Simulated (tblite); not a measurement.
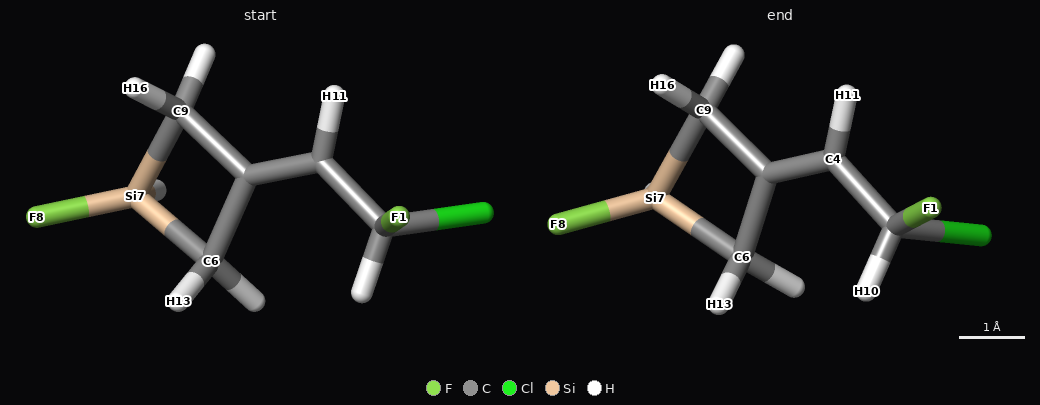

The structure of C5H7ClF2Si before (left) and after (right) a relaxation, at one scale.

A stick model, seen at a tilt.

These are results of tblite, GFN2-xTB geometry optimisation, gas phase, not measurements. 

**Describe what moved and what it gained.**

The largest move after the best rigid fit is that of the Cl atom, 0.57 Å. Largest moves by element: Cl 0.57 Å, H 0.39 Å, F 0.24 Å, C 0.21 Å, Si 0.03 Å. Some distances before and after: C–C 1.554 → 1.511 Å, C–Cl 1.770 → 1.811 Å, H–Si 1.483 → 1.446 Å, C–Si 1.879 → 1.912 Å. Bond angles that change, for instance: F–Si–H 115.1° → 105.0°, C–Si–H 116.6° → 122.9°, Si–C–H 113.0° → 118.4°. Among other motions, torsion angles change about C–C by about 25°. Over 70 geometry steps the energy falls by 0.304 eV. Cost: 0.83 s on 1 thread of Intel(R) Xeon(R) Processor @ 2.70GHz, with other jobs on the host.
